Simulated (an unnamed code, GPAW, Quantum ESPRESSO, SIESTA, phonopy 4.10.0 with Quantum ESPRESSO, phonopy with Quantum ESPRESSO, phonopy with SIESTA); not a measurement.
# Ca3Re (Fm-3m): modes at Γ in several programs

Wanted: relaxed cell and Γ modes of Ca3Re (Fm-3m), from more than one program.

Main program and level: Quantum ESPRESSO 7.5; DFT PBEsol, scalar-relativistic, plane waves, PseudoDojo norm-conserving pseudopotentials (first level).

The structure was built from a prototype and need not be the compound's stable phase.

**1. Set-up**

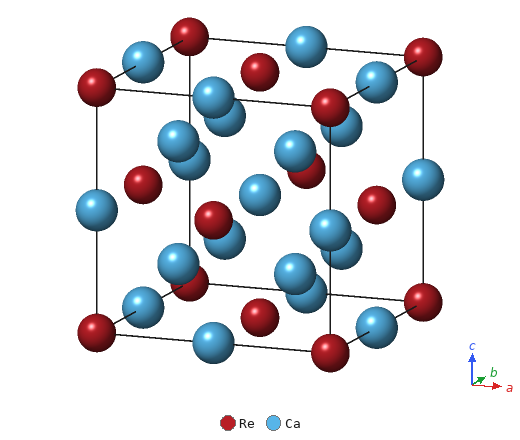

The cell as given, slightly off an axis (rhenium red, calcium blue). This picture shows the conventional cell, with its axes. Some periodic images of atoms are drawn too.

**2. A probe with smearing**

A cheap run with smearing and empty bands tells whether the crystal has a gap, which sets the smearing width and the k meshes later on.

This step: DFT PBEsol, scalar-relativistic, plane waves, PAW; PAW set soft_1 (unnamed code).

input.yaml reads:

```yaml
crystal:
  lattice:
    - [-4.0733147, 0.0, 4.0733147]
    - [0.0, 4.0733147, 4.0733147]
    - [-4.0733147, 4.0733147, 0.0]
  atoms:
    - { symbol: Re, position: [0.0, 0.0, 0.0] }
    - { symbol: Ca, position: [0.5, 0.5, 0.5] }
    - { symbol: Ca, position: [0.75, 0.75, 0.75] }
    - { symbol: Ca, position: [0.25, 0.25, 0.25] }
kpoints:
  mp_grid: { grid: [4, 4, 4] }
hamiltonian:
  xc: pbesol
  pseudopotentials: { kind: paw, paw: { folder: soft_1 }, xc_functional: pbe }
scf:
  occupations: { method: gaussian, width: 0.1 }
output:
  forces: true
  stress: true
  eigenvalues: true
```

Run with:

```console
$ dft run input.yaml --threads 4 --pin off --max-ram 9216MiB --backend cpu --events-out ev --progress --plain --runs-dir out
```

Numbers of over 12 decimals in the logs are rounded to 6 here.

The log of the run:

```text
Engine: dft, aarch64-unknown-linux-gnu
Pseudopotentials: kind: paw
Pseudopotential: Re, paw, valence charge 15, recommended cutoff 420 eV (normal), soft_1/Re.paw
Pseudopotential: Ca, paw, valence charge 10, recommended cutoff 420 eV (normal), soft_1/Ca.paw
Functional definition: PBEsol
  exchange = pbesol_x
  correlation = pbesol_c
Crystal: 4 atoms, lattice volume = 135.168 Å³
Basis set: ecut = 420 eV, 2685 PW (Γ), exchange–correlation on 80×80×80 points (8 copies of the dense FFT grid, shifted against one another)
Bands: 27, of which v1, the nominal top of the filled ones, is band 23 counted from 1 (22 counted from 0)
Symmetry: 48 space group operations
Space group: Fm-3m (ITA 225), of the structure as read, at distance tolerance 5.1e-5 Å
k-points: 8 of 64
Non-local potential: Re, projectors of the file, l = 0: 3, l = 1: 2, l = 2: 2, l = 3: 1
Non-local potential: Ca, projectors of the file, l = 0: 3, l = 1: 2, l = 2: 2
[...]
E_smearing   = -0.060801  (= −TS)
  E_closure    = 0.000000  (closes the sum)
  Σ components = -16115.382325   (vs F -16115.382325, Δ=0.00e0)
--- Forces (eV/Å), atoms counted from 1 ---
  atom   1  Re     0.00000000     0.00000000    -0.00000000
  atom   2  Ca    -0.00000000    -0.00000000     0.00000000
  atom   3  Ca     0.00000000     0.00000000     0.00000000
  atom   4  Ca    -0.00000000     0.00000000     0.00000000
  max |Σ_I F_I| component: 4.63e-18 eV/Å
--- Stress (GPa, compression-positive) ---
       -7.522356       0.000000       0.000000
        0.000000      -7.522356      -0.000000
       -0.000000       0.000000      -7.522356
  P = ⅓ Tr σ = -7.5224 GPa (-75.224 kbar)
--- Band table (eV; the first three rows and the last of 8) ---
  k-point 0: bands = [... 19 lower, 6.1780, 6.1780, 6.1780, 7.4531, 7.4531, 7.4531, 8.7036, 8.7036]
  k-point 1: bands = [... 19 lower, 6.0571, 6.2944, 6.2944, 6.4066, 7.3722, 7.3722, 8.5332, 8.5332]
  k-point 2: bands = [... 19 lower, 6.1262, 6.2575, 6.5391, 6.5391, 7.1809, 7.1809, 7.9841, 8.3776]
  k-point 7: bands = [... 19 lower, 5.3332, 6.4381, 6.5983, 6.8217, 6.8217, 7.1976, 8.3212, 8.3212]
[key lines of the parts left out:]
SCF converged after 12 iterations
Free energy (F): -16115.382325 eV
Fermi energy:    6.620146 eV
```

Wall time 1 s (4 threads of Arm Neoverse V1, shared host); peak memory 0.39 GiB.

Worked out from the results:

| Property | Result |
| --- | --- |
| pressure | -7.522 GPa |
| volume per atom | 33.79 Å³ |
| gap on the k-mesh | 0 eV |

No gap opens on this mesh, so smearing is kept; the start stands at -7.5 GPa.

**3. The level's own cell, Quantum ESPRESSO PBEsol**

A level has its own equilibrium cell, which is sought here; levels that aren't relaxed below take the first one's cell. Plane waves with PseudoDojo NC potentials: the basis doesn't move with the atoms and converges with the cutoff.

This step: DFT PBEsol, scalar-relativistic, plane waves, PseudoDojo norm-conserving pseudopotentials (Quantum ESPRESSO 7.5).

relax.py reads:

```python
import os
import numpy as np
from ase.io import read, write
from ase.calculators.espresso import Espresso, EspressoProfile
from ase.constraints import FixSymmetry
from ase.optimize import BFGS
from ase.filters import FrechetCellFilter

def calculator(label):
    return Espresso(profile=EspressoProfile(command='mpirun -n 4 pw.x -nk 4', pseudo_dir=os.path.abspath('pseudo')), directory=label,
                    pseudopotentials={'Re': 'Re.upf', 'Ca': 'Ca.upf'}, kpts=(10, 10, 10),
                    input_data=dict(ecutwfc=75.0, ecutrho=300.0, occupations='smearing', smearing='fd', degauss=0.00735, conv_thr=1e-10,
                                    mixing_beta=0.7, electron_maxstep=200, tprnfor=True, tstress=True, disk_io='none'))

atoms = read('POSCAR')
atoms.set_constraint(FixSymmetry(atoms, symprec=1e-3))
atoms.calc = calculator('relax')
opt = BFGS(FrechetCellFilter(atoms), trajectory='relax.traj')
if not opt.run(fmax=0.002, steps=80):
    raise RuntimeError('relaxation not converged')
print('cell', atoms.cell.cellpar().round(4), 'volume per atom', round(atoms.get_volume() / len(atoms), 4))
```

POSCAR reads:

```
Re Ca
 1.0000000000000000
    -4.0733147000000001    0.0000000000000000    4.0733147000000001
     0.0000000000000000    4.0733147000000001    4.0733147000000001
    -4.0733147000000001    4.0733147000000001    0.0000000000000000
 Re  Ca 
   1   3
Direct
 -0.0000000000000000  0.0000000000000000 -0.0000000000000000
  0.5000000000000000  0.5000000000000000  0.5000000000000000
  0.7500000000000000  0.7500000000000000  0.7499999999999999
  0.2500000000000000  0.2500000000000000  0.2500000000000000
```

Run with:

```console
$ python relax.py
```

The log of the run:

```text
[clock times left out]
Step          Energy          fmax
BFGS:    0    -5511.959941        1.577350
BFGS:    1    -5512.064299        1.511807
BFGS:    2    -5512.772649        0.816728
BFGS:    3    -5512.999680        0.095416
BFGS:    4    -5513.002391        0.010606
BFGS:    5    -5513.002419        0.000115
cell [ 5.2075  5.2075  5.2075 60.     60.     60.    ] volume per atom 24.9643
```

Relaxation path:

```tsv
step	energy less that of the first step (eV)	volume (Å³)
1	0.0000	135.17
2	-0.1044	132.90
3	-0.8127	114.39
4	-1.0397	98.46
5	-1.0424	100.01
6	-1.0425	99.86
```

```tsv
conventional cell, symmetrised	before	after	change
a (Å)	8.147	7.365	-9.6 %
b (Å)	8.147	7.365	-9.6 %
c (Å)	8.147	7.365	-9.6 %
volume (Å³/atom)	33.79	24.96	-26.1 %
```

The relaxed structure:

```
CELL_PARAMETERS angstrom
-3.68228 0.00000 3.68228
0.00000 3.68228 3.68228
-3.68228 3.68228 0.00000
ATOMIC_POSITIONS crystal
Re 0.00000 0.00000 0.00000
Ca 0.50000 0.50000 0.50000
Ca 0.75000 0.75000 0.75000
Ca 0.25000 0.25000 0.25000
```

Numbers from this step:

* volume per atom: 24.96 Å³

The cutoff is raised for this step, since the stress converges more slowly than the forces and a low one would shrink the cell.

**4. Displaced cells, Quantum ESPRESSO PBEsol (own cell)**

At the zone centre all cells move alike, so single atoms of the unit cell are moved, by 0.02 Å along the few directions that symmetry leaves unlike.

forces.py reads:

```python
import os
import numpy as np
from ase.io import read, write
from ase.calculators.espresso import Espresso, EspressoProfile
from glob import glob

def calculator(label):
    return Espresso(profile=EspressoProfile(command='mpirun -n 4 pw.x -nk 4', pseudo_dir=os.path.abspath('pseudo')), directory=label,
                    pseudopotentials={'Re': 'Re.upf', 'Ca': 'Ca.upf'}, kpts=(10, 10, 10),
                    input_data=dict(ecutwfc=60.0, ecutrho=240.0, occupations='smearing', smearing='fd', degauss=0.00735, conv_thr=1e-10,
                                    mixing_beta=0.7, electron_maxstep=200, tprnfor=True, tstress=False, disk_io='none'))

forces = []
for name in sorted(glob('POSCAR-*')):
    atoms = read(name, format='vasp')
    atoms.calc = calculator(name.replace('POSCAR', 'disp'))
    forces.append(atoms.get_forces())
    print(name, 'energy', round(atoms.get_potential_energy(), 6), 'eV  largest force', round(float(abs(forces[-1]).max()), 5), 'eV/A', flush=True)
np.save('forces.npy', np.array(forces))
```

POSCAR reads:

```
Re Ca
 1.0000000000000000
    -3.6822750999999978    0.0000000000000000    3.6822750999999991
     0.0000000000000000    3.6822750999999974    3.6822750999999987
    -3.6822750999999987    3.6822750999999991    0.0000000000000000
 Re  Ca 
   1   3
Direct
  0.0000000000000000  0.0000000000000000  0.0000000000000000
  0.5000000000000001  0.5000000000000000  0.4999999999999999
  0.7500000000000001  0.7499999999999999  0.7499999999999999
  0.2500000000000001  0.2500000000000000  0.2500000000000000
```

displace.py reads:

```python
import phonopy
from phonopy.interface.calculator import read_crystal_structure, write_supercells_with_displacements

cell, info = read_crystal_structure('POSCAR', interface_mode='vasp')
ph = phonopy.Phonopy(cell, supercell_matrix=[1, 1, 1], primitive_matrix='P')
ph.generate_displacements(distance=0.02)
write_supercells_with_displacements('vasp', ph.supercell, ph.supercells_with_displacements)
ph.save('phonopy_disp.yaml')
print(len(ph.supercells_with_displacements), 'displaced supercells of', len(ph.supercell), 'atoms')
```

Run with:

```console
$ python displace.py
$ python forces.py
```

The log of the run:

```text
POSCAR-001 energy -5512.990087 eV  largest force 0.02816 eV/A
POSCAR-002 energy -5512.989866 eV  largest force 0.04384 eV/A
POSCAR-003 energy -5512.98956 eV  largest force 0.06547 eV/A
```

The largest force components lie between 0.028 and 0.065 eV/Å.

**5. From forces to phonons, Quantum ESPRESSO PBEsol (own cell)**

Forces over shifts give the constants, symmetry fills in the rest, and the drift of the forces is removed so that the acoustic modes vanish at Γ.

phonons.py reads:

```python
import numpy as np
import phonopy

ph = phonopy.load('phonopy_disp.yaml', produce_fc=False, is_nac=False)
f = np.load('forces.npy')
ph.forces = f - f.mean(axis=1, keepdims=True)
ph.produce_force_constants()
ph.symmetrize_force_constants()
ph.run_qpoints([[0, 0, 0]])
print('THz', np.round(ph.qpoints.frequencies[0], 3))
ph.set_irreps([0, 0, 0], degeneracy_tolerance=0.05)
ph.show_irreps()
```

Run with:

```console
$ python phonons.py
```

The log of the run:

```text
THz [-0.     0.     0.     2.002  2.002  2.002  5.893  5.893  5.893  6.264
  6.264  6.264]

-------------------------------
  Irreducible representations
-------------------------------
q-point: [0. 0. 0.]
Point group: m-3m
Point group at q-point: m-3m

Original rotation matrices:

     1         2         3         4         5         6
 --------  --------  --------  --------  --------  --------
  1  0  0  -1  0  0   1  1  1  -1 -1 -1   0  1  0   0 -1  0
  0  1  0   0 -1  0   0  0 -1   0  0  1   1  0  0  -1  0  0
  0  0  1   0  0 -1  -1  0  0   1  0  0  -1 -1 -1   1  1  1

     7         8         9        10        11        12
 --------  --------  --------  --------  --------  --------
  0  0 -1   0  0  1   0  0  1   0  0 -1  -1  0  0   1  0  0
  1  1  1  -1 -1 -1  -1 -1 -1   1  1  1   0 -1  0   0  1  0
  0 -1  0   0  1  0   1  0  0  -1  0  0   1  1  1  -1 -1 -1

    13        14        15        16        17        18
 --------  --------  --------  --------  --------  --------
 -1 -1 -1   1  1  1   0 -1  0   0  1  0   0  0  1   0  0 -1
  0  0  1   0  0 -1  -1  0  0   1  0  0   0  1  0   0 -1  0
  0  1  0   0 -1  0   0  0 -1   0  0  1  -1 -1 -1   1  1  1

    19        20        21        22        23        24
 --------  --------  --------  --------  --------  --------
 -1  0  0   1  0  0  -1 -1 -1   1  1  1   0 -1  0   0  1  0
  0  0 -1   0  0  1   1  0  0  -1  0  0   1  1  1  -1 -1 -1
  0 -1  0   0  1  0   0  0  1   0  0 -1  -1  0  0   1  0  0

    25        26        27        28        29        30
 --------  --------  --------  --------  --------  --------
  1  0  0  -1  0  0   1  1  1  -1 -1 -1   0  1  0   0 -1  0
 -1 -1 -1   1  1  1   0 -1  0   0  1  0   0  0  1   0  0 -1
  0  1  0   0 -1  0   0  0 -1   0  0  1   1  0  0  -1  0  0

    31        32        33        34        35        36
 --------  --------  --------  --------  --------  --------
  0  0 -1   0  0  1  -1 -1 -1   1  1  1   0 -1  0   0  1  0
[...]
37        38        39        40        41        42
 --------  --------  --------  --------  --------  --------
[...]
43        44        45        46        47        48
 --------  --------  --------  --------  --------  --------
[...]
Transformation matrix:

-0.500  0.000 -0.500
 0.000  0.500  0.500
 0.500  0.500  0.000

Rotation matrices after transformation matrix:

     E         i        C4        S4       C4^2       sgh
 --------  --------  --------  --------  --------  --------
[...]
C4        S4       C4^2       sgh       C2        sgd
 --------  --------  --------  --------  --------  --------
[...]
C4^2       sgh       C2        sgd       C3        S6
 --------  --------  --------  --------  --------  --------
[...]
C2        sgd       C3        S6        C4        S4
 --------  --------  --------  --------  --------  --------
[...]
C3        S6        C2        sgd       C3        S6
 --------  --------  --------  --------  --------  --------
[...]
C4        S4        C3        S6        C4        S4
 --------  --------  --------  --------  --------  --------
[...]
0  1  0   0 -1  0   0  0  1   0  0 -1   0  0  1   0  0 -1
  1  0  0  -1  0  0   1  0  0  -1  0  0   0 -1  0   0  1  0

    C3        S6        C2        sgd       C3        S6
 --------  --------  --------  --------  --------  --------
  0 -1  0   0  1  0  -1  0  0   1  0  0   0 -1  0   0  1  0
  0  0  1   0  0 -1   0  0  1   0  0 -1   0  0 -1   0  0  1
 -1  0  0   1  0  0   0  1  0   0 -1  0   1  0  0  -1  0  0

    C2        sgd       C3        S6        C4        S4
 --------  --------  --------  --------  --------  --------
 -1  0  0   1  0  0   0  1  0   0 -1  0   1  0  0  -1  0  0
  0  0 -1   0  0  1   0  0 -1   0  0  1   0  0 -1   0  0  1
  0 -1  0   0  1  0  -1  0  0   1  0  0   0  1  0   0 -1  0

Character table:

  1 (  -0.000): T1u
    ( 3,   0.0) ( 3, 180.0) ( 1,   0.0) ( 1, 180.0) ( 1, 180.0) ( 1,   0.0)
    ( 1,   0.0) ( 1, 180.0) ( 1, 180.0) ( 1,   0.0) ( 1, 180.0) ( 1,   0.0)
    ( 1, 180.0) ( 1,   0.0) ( 1, 180.0) ( 1,   0.0) ( 0,   0.0) ( 0,   0.0)
    ( 1, 180.0) ( 1,   0.0) ( 0,   0.0) ( 0,   0.0) ( 1,   0.0) ( 1, 180.0)
    ( 0,   0.0) ( 0,   0.0) ( 1, 180.0) ( 1,   0.0) ( 0,   0.0) ( 0,   0.0)
    ( 1,   0.0) ( 1, 180.0) ( 0,   0.0) ( 0,   0.0) ( 1,   0.0) ( 1, 180.0)
    ( 0,   0.0) ( 0,   0.0) ( 1, 180.0) ( 1,   0.0) ( 0,   0.0) ( 0,   0.0)
    ( 1, 180.0) ( 1,   0.0) ( 0,   0.0) ( 0,   0.0) ( 1,   0.0) ( 1, 180.0)

  4 (   2.002): T1u
    ( 3,   0.0) ( 3, 180.0) ( 1,   0.0) ( 1, 180.0) ( 1, 180.0) ( 1,   0.0)
    ( 1,   0.0) ( 1, 180.0) ( 1, 180.0) ( 1,   0.0) ( 1, 180.0) ( 1,   0.0)
    ( 1, 180.0) ( 1,   0.0) ( 1, 180.0) ( 1,   0.0) ( 0,   0.0) ( 0,   0.0)
    ( 1, 180.0) ( 1,   0.0) ( 0,   0.0) ( 0,   0.0) ( 1,   0.0) ( 1, 180.0)
    ( 0,   0.0) ( 0,   0.0) ( 1, 180.0) ( 1,   0.0) ( 0,   0.0) ( 0,   0.0)
    ( 1,   0.0) ( 1, 180.0) ( 0,   0.0) ( 0,   0.0) ( 1,   0.0) ( 1, 180.0)
    ( 0,   0.0) ( 0,   0.0) ( 1, 180.0) ( 1,   0.0) ( 0,   0.0) ( 0,   0.0)
    ( 1, 180.0) ( 1,   0.0) ( 0,   0.0) ( 0,   0.0) ( 1,   0.0) ( 1, 180.0)

  7 (   5.893): T2g
[...]
10 (   6.264): T1u
    ( 3,   0.0) ( 3, 180.0) ( 1,   0.0) ( 1, 180.0) ( 1, 180.0) ( 1,   0.0)
    ( 1,   0.0) ( 1, 180.0) ( 1, 180.0) ( 1,   0.0) ( 1, 180.0) ( 1,   0.0)
    ( 1, 180.0) ( 1,   0.0) ( 1, 180.0) ( 1,   0.0) ( 0,   0.0) ( 0,   0.0)
    ( 1, 180.0) ( 1,   0.0) ( 0,   0.0) ( 0,   0.0) ( 1,   0.0) ( 1, 180.0)
    ( 0,   0.0) ( 0,   0.0) ( 1, 180.0) ( 1,   0.0) ( 0,   0.0) ( 0,   0.0)
    ( 1,   0.0) ( 1, 180.0) ( 0,   0.0) ( 0,   0.0) ( 1,   0.0) ( 1, 180.0)
    ( 0,   0.0) ( 0,   0.0) ( 1, 180.0) ( 1,   0.0) ( 0,   0.0) ( 0,   0.0)
    ( 1, 180.0) ( 1,   0.0) ( 0,   0.0) ( 0,   0.0) ( 1,   0.0) ( 1, 180.0)
```

Worked out from the results:

```yaml
highest_optical_zone_centre_mode_no_lo_to_term: 208.9 cm⁻¹
lowest_optical_zone_centre_mode: 66.78 cm⁻¹
```

No LO-TO term; unit eigenvectors of the mass-weighted matrix. The modes at Γ (shares of kinetic energy by element, %):

```tsv
mode	frequency (cm⁻¹)	symmetry	Re %	Ca %
1	0.0	T1u	61	39
2	0.0	T1u	61	39
3	0.0	T1u	61	39
4	66.8	T1u	36	64
5	66.8	T1u	36	64
6	66.8	T1u	36	64
7	196.6	T2g	0	100
8	196.6	T2g	0	100
9	196.6	T2g	0	100
10	208.9	T1u	3	97
11	208.9	T1u	3	97
12	208.9	T1u	3	97
```

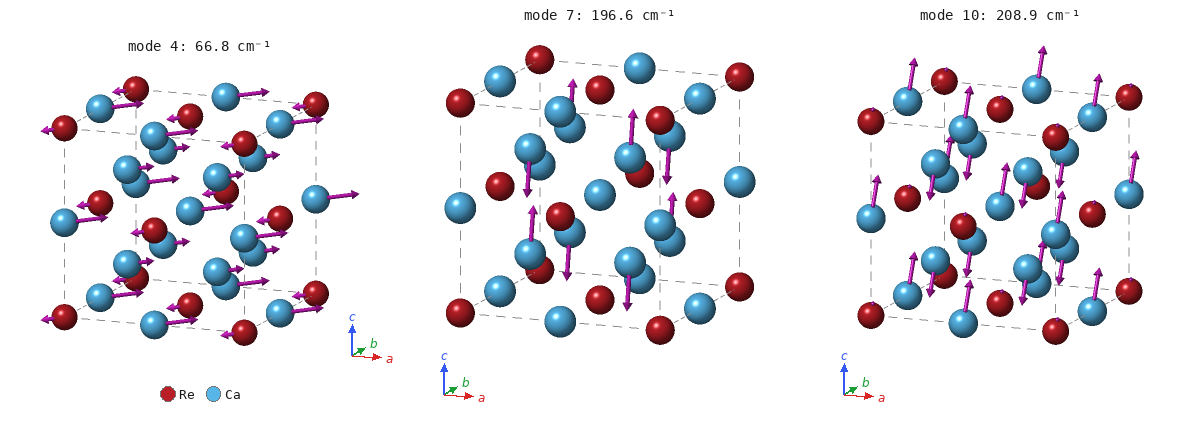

Displacement patterns of modes 4, 7 and 10 at Γ; arrows are exaggerated. Some periodic images of atoms are drawn too.

The lowest optical mode at Γ lies at 67 cm⁻¹.

**6. Displaced cells, SIESTA PBEsol DZP**

Strictly confined atomic orbitals (DZP) keep the basis small; forces then carry an error of the basis and a ripple from the real-space grid.

This step: DFT PBEsol, numerical atomic orbitals (DZP), PseudoDojo norm-conserving pseudopotentials converted to PSML (SIESTA 5.4.2).

forces.py reads:

```python
import os
import numpy as np
from ase.io import read, write
from ase.units import Rydberg
from ase.calculators.siesta import Siesta
from ase.calculators.siesta.parameters import Species
from glob import glob

def calculator(label):
    return Siesta(label='siesta', directory=label, command='mpirun -n 4 siesta < PREFIX.fdf > PREFIX.out', xc='PBEsol', basis_set='DZP',
                  energy_shift=0.005 * Rydberg, mesh_cutoff=800 * Rydberg, spin='non-polarized', pseudo_path=os.path.abspath('pseudo'), symlink_pseudos=True,
                  species=[Species(symbol=e, basis_set='DZP', pseudopotential=e + '.psml') for e in ['Re', 'Ca']],
                  fdf_arguments={'kgrid.MonkhorstPack': ['10 0 0 0.0', '0 10 0 0.0', '0 0 10 0.0'], 'SCF.DM.Tolerance': 1e-6, 'MaxSCFIterations': 200, 'SCF.MustConverge': True,
                                 'ElectronicTemperature': '0.1 eV', 'SCF.Mixer.Weight': 0.2, 'SCF.Mixer.History': 8, 'Diag.ParallelOverK': True,
                                 'Grid.CellSampling': ['0.5 0.5 0.0', '0.5 0.0 0.5', '0.0 0.5 0.5']})

forces = []
for name in sorted(glob('POSCAR-*')):
    atoms = read(name, format='vasp')
    atoms.calc = calculator(name.replace('POSCAR', 'disp'))
    forces.append(atoms.get_forces())
    print(name, 'energy', round(atoms.get_potential_energy(), 6), 'eV  largest force', round(float(abs(forces[-1]).max()), 5), 'eV/A', flush=True)
np.save('forces.npy', np.array(forces))
```

POSCAR is that of step 4.

displace.py is that of step 4.

Run with:

```console
$ python displace.py
$ python forces.py
```

The log of the run:

```text
POSCAR-001 energy -5505.778203 eV  largest force 0.08058 eV/A
POSCAR-002 energy -5505.778109 eV  largest force 0.08675 eV/A
POSCAR-003 energy -5505.777785 eV  largest force 0.1101 eV/A
```

Numbers from this step:

* net force left over, by displaced cell: 1.30e-4, 6.00e-5, 1.10e-4 eV/Å

The largest force components lie between 0.081 and 0.11 eV/Å.

[end of part 1 of 2]

[Host names and launcher messages were left out of these logs when they were recorded.]

[Logs are printed without paths, hosts, clocks, repeated set-up lines and the standing remarks that a program may print on its own settings, such as how far it seeks lower states.]

[Hosts, paths, dates, database ids (printed as entryN), source tags and the programs' standing remarks are cut or masked in the printed files.]
